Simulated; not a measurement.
Si5O: single-point calculation

System: Si5O (12 atoms in the cell).
Method: DFT PBE, scalar-relativistic, plane waves, PAW, no spin polarisation.

The structure was made by a generator, so it may or may not be a known phase.

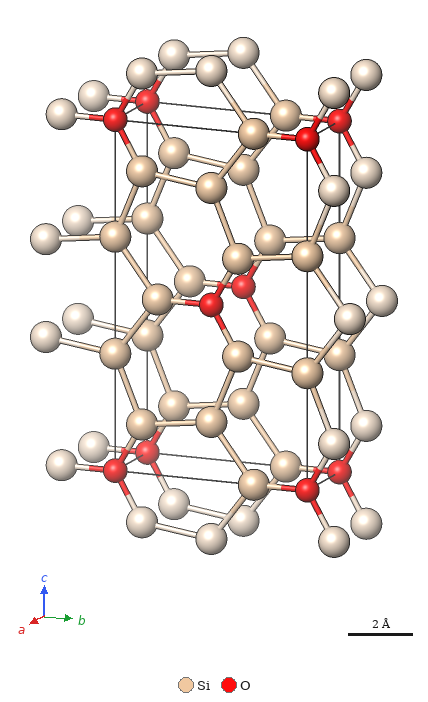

**Figure 1.** The input geometry (ball-and-stick view of the cell of the calculation, seen slightly off an axis; neighbours outside the cell are drawn fainter). An atom can appear more than once, as a periodic image.

Key numbers:

```tsv
quantity	value
outcome	converged
space group (tolerance 0.01 Å)	P-62m (189)
electrons treated	52
free energy	−7488.3243 eV
Fermi energy	7.447 eV
gap on the k-point mesh	none (metallic)
pressure	0.21 GPa
largest force (length of the vector)	0.072 eV/Å
hardware	1 thread of Intel Xeon @ 2.50GHz (Skylake/Cascade Lake), 189 GiB of memory available, shared host
wall time	36 s
peak memory	0.46 GiB
```

Input file:
```yaml
crystal:
  lattice:
    - [0.0, 0.0, 2.6072904857]
    - [6.6252845167, 0.0, 0.0]
    - [0.0, 11.4753293975, 0.0]
  atoms:
    - { symbol: Si, position: [0.0, 0.7212525354, 0.0] }
    - { symbol: Si, position: [0.0, 0.2212525354, 0.5] }
    - { symbol: Si, position: [0.0, 0.6393737323, 0.3606262677] }
    - { symbol: Si, position: [0.0, 0.1393737323, 0.8606262677] }
    - { symbol: Si, position: [0.0, 0.1393737323, 0.1393737323] }
    - { symbol: Si, position: [0.0, 0.6393737323, 0.6393737323] }
    - { symbol: Si, position: [0.0, 1.0, 0.3333333333] }
    - { symbol: Si, position: [0.0, 0.5, 0.8333333333] }
    - { symbol: Si, position: [0.0, 0.5, 0.1666666667] }
    - { symbol: Si, position: [0.0, 0.0, 0.6666666667] }
    - { symbol: O, position: [0.0, 1.0, 0.0] }
    - { symbol: O, position: [0.0, 0.5, 0.5] }
basis:
  ecutwfc: 420
kpoints:
  mp_grid: { grid: [8, 4, 2] }
hamiltonian:
  xc: pbe
scf:
  occupations: { method: gaussian, width: 0.2 }
  lower_state_search: "off"
output:
  forces: true
  stress: true
  eigenvalues: true
```

Launch command:
```bash
dft run input.yaml --threads 1 --pin off --max-ram 2560MiB --backend cpu --events-out ev --progress --plain --runs-dir out
```

Log:
```
Engine: dft, x86_64-unknown-linux-gnu
Pseudopotentials: kind: paw
Pseudopotential: Si, paw, valence charge 4, recommended cutoff 420 eV (normal), Si.paw
Pseudopotential: O, paw, valence charge 6, recommended cutoff 420 eV (normal), O.paw
Functional definition: PBE
  parameter kappa = 0.804
  parameter beta = 0.06672455060314922
  exchange = pbe_x(kappa = kappa, mu = beta*pi^2/3)
  correlation = pbe_c(beta = beta)
Crystal: 12 atoms, lattice volume = 198.225 Å³
Basis set: ecut = 420 eV, 3873 PW (Γ), exchange–correlation on 36×90×160 points (8 copies of the dense FFT grid, shifted against one another)
Bands: 38, of which v1, the nominal top of the filled ones, is band 26 counted from 1 (25 counted from 0)
Symmetry: 8 space group operations
Space group: P-62m (ITA 189), of the structure as read, at distance tolerance 5.8e-5 Å
k-points: 30 of 64 (time reversal used)
Non-local potential: Si, projectors of the file, l = 0: 2, l = 1: 2, l = 2: 2
Non-local potential: O, projectors of the file, l = 0: 2, l = 1: 2, l = 2: 1
PAW form: soft (Blöchl's): semilocal exchange-correlation on the pseudo side does not see the compensation charge
PAW one-centre angular grid: Si, 110 points (default); XC on 64 Gauss nodes
PAW one-centre angular grid: O, 110 points (default); XC on 64 Gauss nodes
Initial density: superposition of atomic densities (neutral atoms: chi_scale 0, normalization atom), corrected by the library's trained network
Initial wavefunctions: pseudopotential atomic-orbital guess
Functional: x = pbe(κ = 0.804, μ = 0.2195149727645171), c = pbe(β = 0.06672455060314922)
SCF iter   1: F=—  HF=-7488.328537 eV  |F-HF|=—  |Δ(HF+E_count)|=         —  Δρ=4.16e-3  dr2=3.68e-2  ethr=1.77e-3  ⟨swp⟩=8.8  Hψ=6151  notcnv=0
preconditioner: auto → Kerker (q_TF=auto, 2.183 Å⁻¹)  [metal: Δε(μ)=0.016 eV  Ē_g=8.172 eV  σ=0.200 eV  W_gap=0.04  n_scr=26 (ndim 8)  ℏωp=18.3 eV  f_vac=0.000  D(μ)=7.50/eV (n_scr^D=50)]
SCF iter   2: F=—  HF=-7488.325390 eV  |F-HF|=—  |Δ(HF+E_count)|=   3.15e-3  Δρ=2.45e-3  dr2=1.05e-2  ethr=7.09e-5  ⟨swp⟩=2.1  Hψ=1972  notcnv=0
SCF iter   3: F=—  HF=-7488.325141 eV  |F-HF|=—  |Δ(HF+E_count)|=   2.49e-4  Δρ=1.19e-3  dr2=3.49e-3  ethr=2.02e-5  ⟨swp⟩=3.0  Hψ=1903  notcnv=0
SCF iter   4: F=—  HF=-7488.324634 eV  |F-HF|=—  |Δ(HF+E_count)|=   5.06e-4  Δρ=2.43e-4  dr2=1.25e-4  ethr=6.72e-6  ⟨swp⟩=2.3  Hψ=1706  notcnv=0
SCF iter   5: F=—  HF=-7488.324648 eV  |F-HF|=—  |Δ(HF+E_count)|=   1.39e-5  Δρ=7.41e-5  dr2=1.56e-5  ethr=2.41e-7  ⟨swp⟩=2.3  Hψ=1800  notcnv=0
SCF iter   6: F=—  HF=-7488.324290 eV  |F-HF|=—  |Δ(HF+E_count)|=   3.58e-4  Δρ=1.95e-5  dr2=1.02e-6  ethr=3.00e-8  ⟨swp⟩=2.4  Hψ=1841  notcnv=0
SCF iter   7: F=-7488.324290 eV  HF=-7488.324290 eV  |F-HF|=2.20e-8  |Δ(HF+E_count)|=   4.81e-7  Δρ=3.26e-6  dr2=1.47e-8  ethr=1.92e-10  ⟨swp⟩=9.7  Hψ=6062  notcnv=0
SCF 1 converged in 7 iterations: F = -7488.324290 eV  dr2 = 1.47e-8
  greatest PAW one-centre occupation: 0.871 electrons in one spin orbital (limit 2), on the O atom at site 11 (counted from 0), in its partial waves of l = 0
```

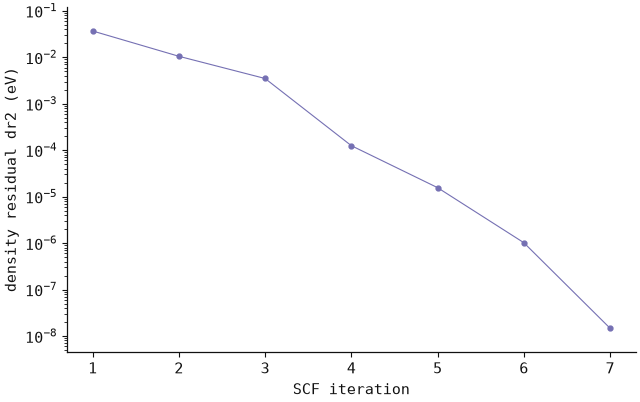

**Figure 2.** Convergence of the self-consistent field: density residual dr2 against the SCF iteration. The residual falls at every step.

```
SCF converged after 7 iterations
Free energy (F): -7488.324290 eV
Harris-Foulkes:  -7488.324290 eV  (|F-HF|=2.20e-8)
Internal energy: -7488.174618 eV  (E = F + TS)
E sigma→0 (E₀):  -7488.249454 eV
Entropy (-TS):   -0.149673 eV (-12.473 meV/atom)
Fermi energy:    7.447049 eV
--- Per-component energies (eV) ---
  E_band       = 43.109000
  E_kinetic    = 756.112927
  E_local      = -1348.386292  (includes V_loc(G=0)·N_el)
  E_nonlocal   = 350.946409
  E_hartree    = 516.867140
  E_xc         = -699.708777
  E_vxc        = -656.199865  (∫ρ·V_xc dr)
  E_paw        = -5440.452315  (= ΣΔE_a)
  E_vpaw       = -93.103887  (= ΣTr[D̂ρ^β])
  E_aug_tail   = 0.004968  (compensation charges beyond the density's cutoff)
  E_ewald      = -1623.558678
  E_smearing   = -0.149673  (= −TS)
  E_closure    = 0.000000  (closes the sum)
  Σ components = -7488.324290   (vs F -7488.324290, Δ=0.00e0)
--- Forces (eV/Å), atoms counted from 1 ---
  atom   1  Si     0.07194313     0.00000000     0.00000000
  atom   2  Si     0.07194313     0.00000000     0.00000000
  atom   3  Si    -0.00403364     0.05461639     0.00000000
  atom   4  Si    -0.00403364     0.05461639     0.00000000
  atom   5  Si    -0.00403364    -0.05461639    -0.00000000
  atom   6  Si    -0.00403364    -0.05461639     0.00000000
  atom   7  Si     0.00175170     0.00049943     0.00000000
  atom   8  Si     0.00175170     0.00049943     0.00000000
  atom   9  Si     0.00175170    -0.00049943     0.00000000
  atom  10  Si     0.00175170    -0.00049943     0.00000000
  atom  11  O     -0.06738576    -0.00000000    -0.00000000
  atom  12  O     -0.06738576    -0.00000000    -0.00000000
  max |Σ_I F_I| component: 1.30e-5 eV/Å
--- Stress (GPa, compression-positive) ---
        0.878646      -0.000000      -0.000000
       -0.000000       0.632177      -0.000000
       -0.000000      -0.000000      -0.894888
  P = ⅓ Tr σ = 0.2053 GPa (2.053 kbar)
--- Band table (eV; the first three rows and the last of 30) ---
  k-point 0: bands = ["-14.0393", "-14.0369", "-4.3943", "-4.3131", "-3.5846", "-3.0831", "-3.0787", "-2.6308", "-1.8253", "-1.2126", "-0.6959", "0.3308", "0.3343", "1.3370", "2.1797", "3.4160", "3.4225", "3.4460", "3.7359", "4.1489", "4.1491", "5.6366", "6.8072", "7.1313", "7.7468", "8.3888", "8.3919", "9.8953", "10.1280", "10.1306", "10.1922", "10.9438", "10.9744", "11.9379", "12.5402", "12.5418", "13.0316", "13.5850"]
  k-point 1: bands = ["-14.0381", "-14.0381", "-4.3805", "-4.3805", "-3.3260", "-3.3260", "-2.7687", "-2.7687", "-1.8573", "-1.8573", "0.1810", "0.1810", "0.9834", "0.9834", "2.0258", "2.0258", "3.4781", "3.4781", "4.1489", "4.1489", "5.3105", "5.3105", "6.9811", "6.9811", "8.0139", "8.0139", "8.8423", "8.8423", "9.9949", "9.9949", "10.3694", "10.3694", "11.4971", "11.4971", "13.2395", "13.2395", "13.7750", "13.7750"]
  k-point 2: bands = ["-14.0384", "-14.0367", "-4.3695", "-4.2401", "-3.9821", "-3.2994", "-2.7818", "-1.9047", "-1.9013", "-1.3857", "-1.2341", "0.2323", "0.8889", "1.7792", "2.0131", "2.1097", "3.4743", "4.1327", "4.1490", "4.1494", "5.0509", "5.3686", "6.3934", "6.5320", "7.2344", "8.1152", "8.9161", "9.3153", "9.3588", "9.4231", "10.8694", "10.9308", "11.1813", "12.5539", "12.8586", "13.3458", "13.7857", "13.9298"]
  k-point 29: bands = ["-13.2450", "-13.2450", "-1.2251", "-1.2251", "-0.9319", "-0.9319", "-0.0640", "-0.0640", "1.0294", "1.0294", "1.1842", "1.1842", "2.3317", "2.3317", "3.0722", "3.0722", "3.0982", "3.0982", "4.5748", "4.5748", "4.6446", "4.6446", "5.8234", "5.8234", "6.0415", "6.0415", "6.5806", "6.5806", "6.8414", "6.8414", "9.7463", "9.7463", "11.1036", "11.1036", "11.3628", "11.3628", "11.6148", "11.6148"]
```
